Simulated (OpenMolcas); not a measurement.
# quartet BHCl: a chain of runs

We compute a single-point energy (UHF/STO-3G), then the energy (CASSCF(3,3)/STO-3G), then the energy (CASPT2(3,3)/STO-3G), then the energy (SC-NEVPT2(3,3)/STO-3G), then the energy (MRCI(3,3)/STO-3G) of quartet BHCl. 

Program for the calculation: OpenMolcas 26.06.

### 1 The molecule

BHCl: 3 atoms, total charge 0, spin state quartet. As SMILES of the parent species, `[BH]Cl`. Geometry: relaxed at GFN2-xTB. That shape belongs to the parent species and isn't relaxed for this state.

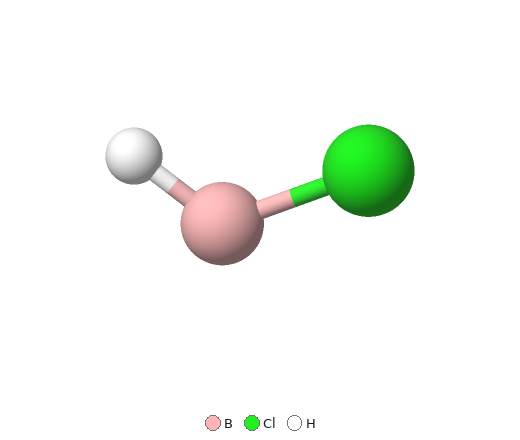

Viewed from a chosen angle; boron pink, chlorine green, hydrogen white.

### 2 A single-point energy at UHF/STO-3G (run 1)

Input file step1.inp:

```
&GATEWAY
 BasLib
 $CurrDir
 Coord
 3
 angstrom
 B        0.065510      -0.473360      -0.022510
 Cl       0.900690       0.828710       0.585190
 H       -0.966200      -0.355340      -0.562680
 Basis
 STO-3G
 Group
 NoSym

&SEWARD

&SCF
 UHF
 Spin
 4
 Scramble
 0.25
 PrOrbitals
 1 1
```

The basis set STO-3G is read from a file made from the Basis Set Exchange's data (not shown).

Launch:

```
export MOLCAS_MEM=1860
pymolcas step1.inp > step1.log
```

Log:

```text
--- Start Module: gateway ---
[...]
--- Stop Module: gateway /rc=_RC_ALL_IS_WELL_ ---
--- Start Module: seward ---
[...]
      Basis functions           15
--- Stop Module: seward /rc=_RC_ALL_IS_WELL_ ---
--- Start Module: scf ---
[...]
       Convergence after  29 Iterations
[...]
::    Total SCF energy                               -479.2126115305
[...]
      Total spin, S                                     1.5004679226
[...]
      Total electronic charge=   23.000000
      Total            charge=   -0.000000
[...]
      Dipole Moment (debye):
      Origin of the operator (angstrom)=    0.6650    0.4982    0.4182
                   X=  8.1009E-01               Y=  1.6024E+00               Z=  6.3083E-01           Total=  1.9031E+00
      Quadrupole Moment (debye*angstrom):
[...]
--- Stop Module: scf /rc=_RC_ALL_IS_WELL_ ---
[...]
```

Run time: 2 s. Hardware: 1 thread of Arm Neoverse V2, shared host; peak memory 0.37 GiB.

### 3 The energy at CASSCF(3,3)/STO-3G (run 2)

Input file step2.inp:

```
&gateway
baslib
$CurrDir
coord
3
angstrom
B        0.065510      -0.473360      -0.022510
Cl       0.900690       0.828710       0.585190
H       -0.966200      -0.355340      -0.562680
basis
STO-3G
group
NoSym
&seward
&rasscf
fileorb
$CurrDir/step1.UnaOrb
spin
4
nactel
3 0 0
inactive
10
ras2
3
orblisting
Nothing
```

The basis set STO-3G is read from a file made from the Basis Set Exchange's data (not shown).

Launch:

```
export MOLCAS_MEM=1860
pymolcas step2.inp > step2.log
```

Log:

```text
--- Start Module: gateway ---
[...]
--- Stop Module: gateway /rc=_RC_ALL_IS_WELL_ ---
--- Start Module: seward ---
[...]
      Basis functions           15
--- Stop Module: seward /rc=_RC_ALL_IS_WELL_ ---
--- Start Module: rasscf ---
[...]
      Number of active orbitals                  3
[...]
      Spin quantum number                      1.5
[...]
      Active orbitals                            3
[...]
      Number of CSFs                             1
[...]
      Number of root(s) required                 1
[...]
      Convergence after 12 iterations
[...]
      printout of CI-coefficients larger than  0.05 for root  1
      energy=    -479.211961
      conf/sym  111     Coeff  Weight
             1  uuu   1.00000 1.00000
      Natural orbitals and occupation numbers for root  1
      sym 1:   1.000000   1.000000   1.000000
      ************************************************************************************************************************
      *                                                    Final results                                                     *
[...]
::    RASSCF root number  1 Total energy:   -479.21196120
[...]
      Total electronic charge=   23.000000
      Total            charge=   -0.000000
[...]
      Dipole Moment (debye):
      Origin of the operator (angstrom)=    0.6650    0.4982    0.4182
                   X=  9.1200E-01               Y=  1.6720E+00               Z=  6.9405E-01           Total=  2.0271E+00
      Quadrupole Moment (debye*angstrom):
[...]
--- Stop Module: rasscf /rc=_RC_ALL_IS_WELL_ ---
[...]
```

Run time: 1.9 s. Hardware: 1 thread of Arm Neoverse V2, shared host; peak memory 0.37 GiB.

### 4 The energy at CASPT2(3,3)/STO-3G (run 3)

Input file step3.input:

```
&gateway
baslib
$CurrDir
coord
3
angstrom
B        0.065510      -0.473360      -0.022510
Cl       0.900690       0.828710       0.585190
H       -0.966200      -0.355340      -0.562680
basis
STO-3G
group
NoSym
&seward
&rasscf
fileorb
$CurrDir/step2.RasOrb
spin
4
nactel
3 0 0
inactive
10
ras2
3
orblisting
Nothing
&caspt2
imaginary
0.1
frozen
6
```

The basis set STO-3G is read from a file made from the Basis Set Exchange's data (not shown).

Launch:

```
export MOLCAS_MEM=1860
pymolcas step3.input > step3.log
```

Log:

```text
--- Start Module: gateway ---
[...]
--- Stop Module: gateway /rc=_RC_ALL_IS_WELL_ ---
[...]
      Basis functions           15
[...]
--- Start Module: rasscf ---
[...]
      Number of active orbitals                  3
[...]
      Spin quantum number                      1.5
[...]
      Active orbitals                            3
[...]
      Number of CSFs                             1
[...]
      Number of root(s) required                 1
[...]
      Convergence after  4 iterations
[...]
      printout of CI-coefficients larger than  0.05 for root  1
      energy=    -479.211961
      conf/sym  111     Coeff  Weight
             1  uuu   1.00000 1.00000
      Natural orbitals and occupation numbers for root  1
      sym 1:   1.000000   1.000000   1.000000
      ************************************************************************************************************************
      *                                                    Final results                                                     *
[...]
::    RASSCF root number  1 Total energy:   -479.21196120
[...]
      Total electronic charge=   23.000000
      Total            charge=   -0.000000
[...]
      Dipole Moment (debye):
      Origin of the operator (angstrom)=    0.6650    0.4982    0.4182
                   X=  9.1200E-01               Y=  1.6720E+00               Z=  6.9406E-01           Total=  2.0271E+00
      Quadrupole Moment (debye*angstrom):
[...]
--- Stop Module: rasscf /rc=_RC_ALL_IS_WELL_ ---
--- Start Module: caspt2 ---
[...]
      E2 (Variational):          -0.0229245603
      Total energy:            -479.2348857562
[...]
      Reference weight:           0.98829
[...]
::    CASPT2 Root  1     Total energy:   -479.23488576
[...]
--- Stop Module: caspt2 /rc=_RC_ALL_IS_WELL_ ---
[...]
```

Wall time 1.6 s (1 thread of Arm Neoverse V2, shared host); peak memory 0.37 GiB.

### 5 A single-point energy at SC-NEVPT2(3,3)/STO-3G (run 4)

Input file step4.input:

```
&GATEWAY
  BasLib=$CurrDir
  Coord
  3
  angstrom
  B        0.065510      -0.473360      -0.022510
  Cl       0.900690       0.828710       0.585190
  H       -0.966200      -0.355340      -0.562680
  Basis=STO-3G
  Group=NoSym

&SEWARD

&RASSCF
  FileOrb=$CurrDir/step2.RasOrb
  Spin=4
  Nactel=3 0 0
  Inactive=10
  Ras2=3
  OrbListing=Nothing

&CASPT2
  SC-NEVPT2
  Frozen=6
```

The basis set STO-3G is read from a file made from the Basis Set Exchange's data (not shown).

Launch:

```
export MOLCAS_MEM=1860
pymolcas step4.input > step4.log
```

Log:

```text
--- Start Module: gateway ---

                                              &GATEWAY

                       available to each process: 1.9 GB of memory, 1 thread

 Basis Set     1 Label: B.STO-3G
 Basis set is read from library:.
 basistype.tbl is not found

 Basis Set     2 Label: CL.STO-3G
 Basis set is read from library:.
 basistype.tbl is not found

 Basis Set     3 Label: H.STO-3G
 Basis set is read from library:.
 basistype.tbl is not found

++    Symmetry information:
      ---------------------

[... 211 lines left out ...]
      Note: transformation to natural orbitals
[... 7 lines left out ...]
      Natural orbitals and occupation numbers for root  1
[... 20 lines left out ...]
      Final state energy(ies):
[... 60 lines left out ...]
      Natural orbitals for root   1 are written to the RASORB.1 file
[... 75 lines left out ...]
 Compute H0 matrices for state    1
[... 14 lines left out ...]
--- Stop Module: caspt2 /rc=-6 ---

.########################.
.# Non-zero return code #.
.########################.

    Timing: Wall=1.41 User=1.05 System=0.34
```

It took 1.6 s on 1 thread of Arm Neoverse V2, shared host; peak memory 0.37 GiB.

The run ended with an error.

### 6 A single-point energy at MRCI(3,3)/STO-3G (run 5)

Input file step5.input:

```
* BClH MRCI
&GATEWAY
BASLIB=$CurrDir
COORD
3
angstrom
B        0.065510      -0.473360      -0.022510
Cl       0.900690       0.828710       0.585190
H       -0.966200      -0.355340      -0.562680
BASIS=STO-3G
GROUP=NoSym
&SEWARD
&RASSCF
FILEORB=$CurrDir/step2.RasOrb
SPIN=4
NACTEL=3 0 0
INACTIVE=10
RAS2=3
ORBLISTING=Nothing
&MOTRA
LUMORB
FROZEN=6
&GUGA
ELECTRONS=11
SPIN=4
INACTIVE=4
ACTIVE=3
CIALL=1
&MRCI
SDCI
```

The basis set STO-3G is read from a file made from the Basis Set Exchange's data (not shown).

Launch:

```
export MOLCAS_MEM=1860
pymolcas step5.input > step5.log
```

Log:

```text
--- Start Module: gateway ---
[...]
--- Stop Module: gateway /rc=_RC_ALL_IS_WELL_ ---
[...]
      Basis functions           15
[...]
      Number of active orbitals                  3
[...]
      Spin quantum number                      1.5
[...]
      Active orbitals                            3
[...]
      Number of CSFs                             1
[...]
      Number of root(s) required                 1
[...]
      Convergence after  4 iterations
[...]
      printout of CI-coefficients larger than  0.05 for root  1
      energy=    -479.211961
      conf/sym  111     Coeff  Weight
             1  uuu   1.00000 1.00000
      Natural orbitals and occupation numbers for root  1
      sym 1:   1.000000   1.000000   1.000000
      ************************************************************************************************************************
      *                                                    Final results                                                     *
[...]
::    RASSCF root number  1 Total energy:   -479.21196120
[...]
      Dipole Moment (debye):
      Origin of the operator (angstrom)=    0.6650    0.4982    0.4182
                   X=  9.1200E-01               Y=  1.6720E+00               Z=  6.9406E-01           Total=  2.0271E+00
      Quadrupole Moment (debye*angstrom):
[...]
--- Start Module: guga ---
[...]
--- Stop Module: guga /rc=_RC_ALL_IS_WELL_ ---
--- Start Module: mrci ---
[...]
       (But an ACPF correction will be computed)
       USE THE DEFAULT ACPF G-VALUE GFAC=  0.18181818181818182
[...]
                      CI ENERGY:  -479.24938395
[...]
                ACPF CORRECTION:    -0.00195707
[...]
      Total electronic charge=   23.000000
      Total            charge=   -0.000000
[...]
     ACPF CORRECTION:     -0.00195707
[...]
  CI State   1     Total energy:   -479.24938395     QDav:     -0.00242010     QACPF:     -0.00195707
[...]
```

It took 1.9 s on 1 thread of Arm Neoverse V2, shared host; peak memory 0.37 GiB.

### 7 What came out

| quantity | value |
| --- | --- |
| run 1, UHF/STO-3G: total energy | -479.21261 Eh |
| run 1, UHF/STO-3G: dipole moment | 1.90 D |
| run 1, UHF/STO-3G: HOMO energy (highest over α and β) | -4.95 eV |
| run 1, UHF/STO-3G: LUMO energy (lowest over α and β) | -1.87 eV |
| run 1, UHF/STO-3G: ⟨S²⟩ | 3.752 |
| run 2, CASSCF(3,3)/STO-3G: total energy | -479.21196 Eh |
| run 2, CASSCF(3,3)/STO-3G: dipole moment (CASSCF density) | 2.03 D |
| run 3, CASPT2(3,3)/STO-3G: total energy | -479.23489 Eh |
| run 3, CASPT2(3,3)/STO-3G: dipole moment (CASSCF density) | 2.03 D |
| run 5, MRCI(3,3)/STO-3G: total energy | -479.24938 Eh |
| run 5, MRCI(3,3)/STO-3G: dipole moment (CASSCF density) | 2.03 D |
| run 4, SC-NEVPT2(3,3)/STO-3G | no result (crashed) |

Mulliken charges (run 2, CASSCF(3,3)/STO-3G) run from -0.17 on B1 to +0.18 on Cl2. Mulliken charges (run 3, CASPT2(3,3)/STO-3G) of the CASSCF density run from -0.17 on B1 to +0.18 on Cl2. Mulliken charges (run 5, MRCI(3,3)/STO-3G) of the CASSCF density run from -0.17 on B1 to +0.18 on Cl2. 1 of the 5 runs did not end normally.
